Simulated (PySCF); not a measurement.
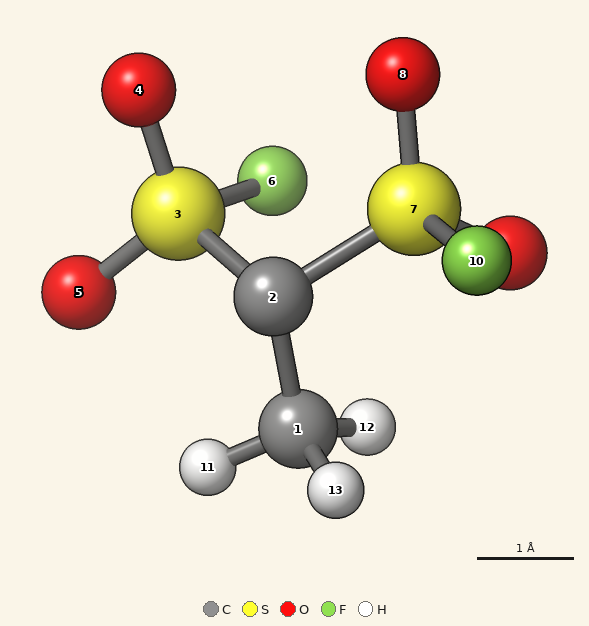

Figure 1. The input geometry (ball-and-stick view, seen at a tilt; atoms are numbered from 1 in the order of the input).

C2H3F2O4S2 (charge −1): excited-state calculation

- system: C2H3F2O4S2, charge −1
- method: TDA PBE0/def2-SVPD, vertical, gas phase, core orbitals frozen in the response (PySCF 2.14.0)

The geometry comes from this level: GFN2-xTB. It belongs to a series of runs on one base structure; here: PBE0/def2-SVPD; 25 states, TDA.

Input file
```
{"job": {"kind": "uv", "xc": "PBE0", "basis": "def2-SVPD", "nstates": 25, "ntriplets": 5, "tda": true}, "charge": -1, "multiplicity": 1}
C     -0.107090     1.209348    -0.915063
C      0.030301    -0.272801    -0.661080
S     -1.331391    -0.810032     0.233882
O     -1.385039    -2.217828     0.457632
O     -2.558917    -0.204581    -0.214669
F     -1.154802    -0.159054     1.804286
S      1.297811    -0.516004     0.494519
O      1.388421    -1.817706     1.064434
O      1.669990     0.607272     1.306024
F      2.579852    -0.530081    -0.628641
H     -1.125221     1.402933    -1.245362
H      0.098112     1.800410    -0.019747
H      0.593583     1.508611    -1.693943
```

The first line tells a small driver script what to run in PySCF; the rest is the geometry in Å.

Launched with:
```bash
OMP_NUM_THREADS=1 python <driver script> task.json out
```

The program's output
```
coarse grid: 13800 points
cycle   1  E = -1372.7818213812  dE =  2.838e+00  |g| = 1.578e+00  |ddm| = 5.314e+00
cycle   2  E = -1371.4572855411  dE =  1.325e+00  |g| = 3.126e+00  |ddm| = 4.948e+00
cycle   3  E = -1373.2154348253  dE = -1.758e+00  |g| = 3.469e-01  |ddm| = 3.663e+00
cycle   4  E = -1373.2400209421  dE = -2.459e-02  |g| = 1.365e-01  |ddm| = 6.078e-01
cycle   5  E = -1373.2436096909  dE = -3.589e-03  |g| = 4.127e-02  |ddm| = 2.114e-01
cycle   6  E = -1373.2439533440  dE = -3.437e-04  |g| = 1.346e-02  |ddm| = 6.541e-02
cycle   7  E = -1373.2439856649  dE = -3.232e-05  |g| = 3.434e-03  |ddm| = 1.614e-02
cycle   8  E = -1373.2439877795  dE = -2.115e-06  |g| = 1.382e-03  |ddm| = 5.787e-03
final grid: 130064 points
cycle   9  E = -1373.4140001267  dE = -2.540e-05  |g| = 1.217e-02  |ddm| = 8.731e-02
cycle  10  E = -1373.4139302215  dE =  6.991e-05  |g| = 2.138e-02  |ddm| = 4.079e-02
cycle  11  E = -1373.4140320109  dE = -1.018e-04  |g| = 2.578e-03  |ddm| = 2.758e-02
cycle  12  E = -1373.4140333316  dE = -1.321e-06  |g| = 4.685e-04  |ddm| = 3.402e-03
cycle  13  E = -1373.4140333755  dE = -4.390e-08  |g| = 1.719e-04  |ddm| = 9.561e-04
cycle  14  E = -1373.4140333809  dE = -5.373e-09  |g| = 7.796e-05  |ddm| = 2.649e-04
cycle  15  E = -1373.4140333820  dE = -1.131e-09  |g| = 1.958e-05  |ddm| = 9.844e-05
cycle  16  E = -1373.4140333821  dE = -7.003e-11  |g| = 7.996e-06  |ddm| = 2.819e-05
```

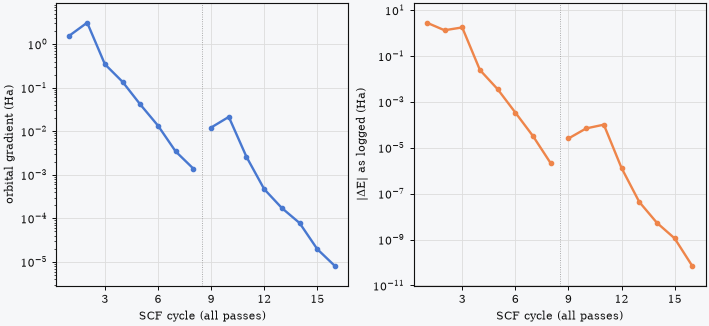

Figure 2. Convergence of the self-consistent field: orbital gradient and size of the energy change against the SCF cycle. The dotted line marks the change from a coarse to the final integration grid. The first 8 cycles use a coarse grid, the final grid takes over at cycle 9, and the field converges after 16 cycles in all.

```
converged SCF energy = -1373.4140333821

Static polarisability (au): isotropic 84.636, principal 73.205 86.472 94.229

Singlet excitations
state   eV       nm        f      main configurations
  1   5.6119    220.9   0.02726   H->L 0.70, H->L+1 0.27
  2   5.9370    208.8   0.06655   H->L+1 0.68, H->L 0.27
  3   6.2264    199.1   0.06325   H->L+2 0.95
  4   6.6895    185.3   0.00320   H->L+3 0.74, H->L+4 0.21
  5   6.7736    183.0   0.02042   H->L+4 0.73, H->L+3 0.20
  6   7.0151    176.7   0.00519   H-1->L 0.51, H-1->L+1 0.17, H-1->L+2 0.14
  7   7.0816    175.1   0.03039   H->L+5 0.91
  8   7.1153    174.3   0.01481   H-1->L+1 0.46, H-2->L 0.20, H-2->L+1 0.13
  9   7.5196    164.9   0.00107   H-2->L 0.24, H-1->L 0.22, H-1->L+1 0.14
 10   7.5760    163.7   0.00222   H->L+6 0.63
 11   7.6065    163.0   0.01722   H->L+7 0.71
 12   7.7304    160.4   0.00024   H-3->L 0.17, H->L+6 0.10, H-3->L+1 0.08
 13   7.7730    159.5   0.00248   H->L+8 0.23, H->L+9 0.15, H->L+6 0.12
 14   7.8309    158.3   0.03247   H-4->L 0.48, H-1->L+2 0.13
 15   7.8346    158.3   0.00217   H-4->L+1 0.26, H-1->L+2 0.21
 16   7.8603    157.7   0.00251   H-2->L+1 0.50, H-2->L 0.32
 17   7.9332    156.3   0.01682   H->L+9 0.36, H->L+8 0.35
 18   7.9801    155.4   0.02981   H-2->L+2 0.23, H-4->L+1 0.15, H-5->L 0.14
 19   7.9941    155.1   0.00595   H-3->L 0.44, H-3->L+1 0.18
 20   8.0789    153.5   0.01748   H-3->L+1 0.29, H-4->L+1 0.15, H-1->L+2 0.14
 21   8.1081    152.9   0.01767   H->L+10 0.55, H->L+8 0.10
 22   8.2222    150.8   0.05160   H-2->L+2 0.33, H-5->L 0.27, H-5->L+1 0.12
 23   8.2570    150.2   0.00266   H-5->L+1 0.52, H-5->L 0.25, H-5->L+2 0.10
 24   8.3107    149.2   0.00511   H-1->L+3 0.51, H-5->L+2 0.10, H-1->L+4 0.09
 25   8.3904    147.8   0.00170   H-1->L+4 0.54, H-3->L+2 0.08

Triplet excitations (Tamm-Dancoff, eV): 4.9172 5.0971 5.7948 6.5547 6.5974
```

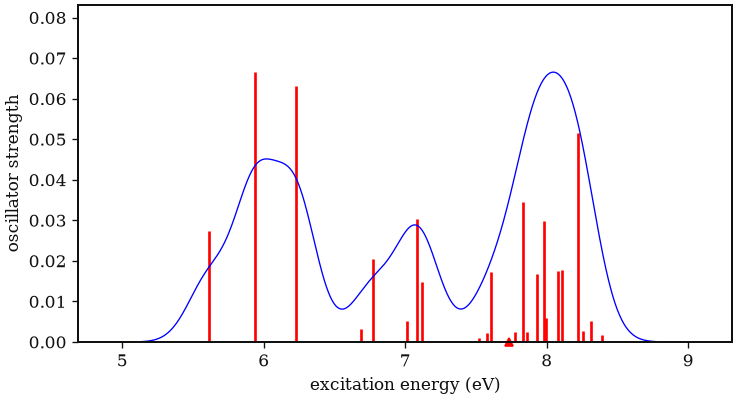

Figure 3. Computed excitations as sticks (degenerate states added up, dark ones marked on the axis), with a Gaussian envelope of 0.35 eV full width at half maximum, scaled to the tallest. Of the 25 states the lowest lies at 5.61 eV (f = 0.027); the strongest line is at 5.94 eV, or 209 nm (f = 0.067).

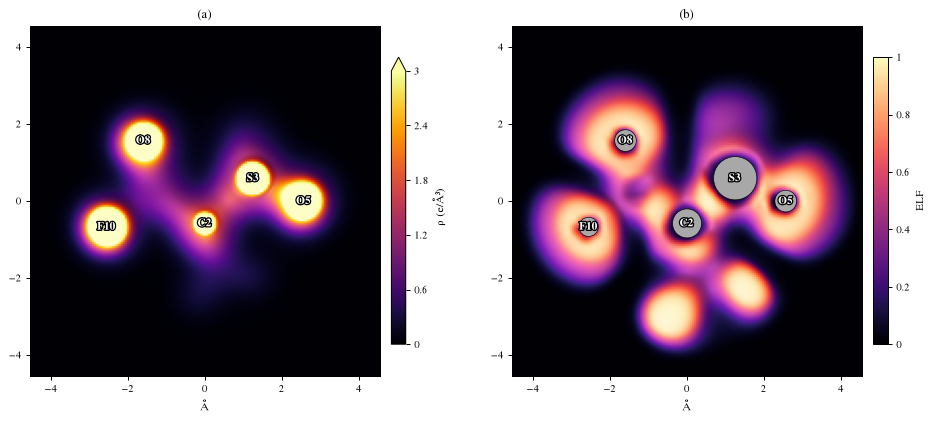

Figure 4. (a) electron density; (b) electron localisation function on the plane of atoms C2, S3 and O5. Grey discs, where drawn, cover atomic cores. The section cuts through C, S, O and F sites. S–O (1.44 Å): ρ at the midpoint is about 2.3 e/Å³; the ELF peaks at about 0.85 between the atoms, which marks a polar covalent bond. C–S (1.72 Å): ρ at the midpoint is about 1.6 e/Å³; the ELF peaks at about 0.95 between the atoms, which marks localised, shared-pair bonding.

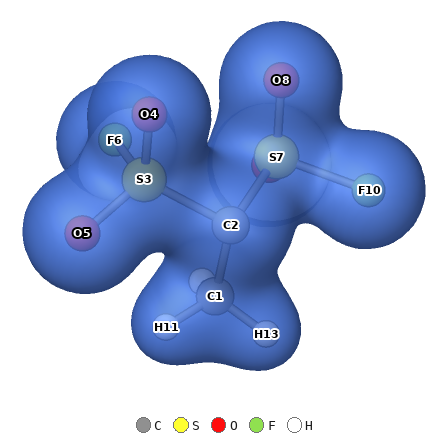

Figure 5. Isosurface of the total electron density at 0.2 e/Å³ (blue), seen at a tilt. At this value the surface is in one piece. On the grid the lowest density along these lines, outside the cores, is 2.1 e/Å³ (S–O, 1.42 Å), 1.6 e/Å³ (C–C, 1.51 Å), 1.1 e/Å³ (S–F, 1.70 Å) and 1.5 e/Å³ (C–S, 1.72 Å).

Summary

```json
{"quantity": "outcome", "value": "converged"}
{"quantity": "total energy", "value": "−1373.414033 hartree"}
{"quantity": "HOMO", "value": "−3.40 eV"}
{"quantity": "LUMO", "value": "3.51 eV"}
{"quantity": "mean polarisability", "value": "84.64 a.u."}
{"quantity": "lowest singlet excitation", "value": "5.61 eV"}
{"quantity": "hardware", "value": "1 CPU thread, shared host"}
{"quantity": "wall time", "value": "85 s"}
{"quantity": "peak memory", "value": "1 GiB"}
```

Remarks

Settings chosen away from the usual ones: PBE0/def2-SVPD; 25 states, TDA.

Hardware used: one thread of Arm Neoverse V2. The machine was shared with other jobs.
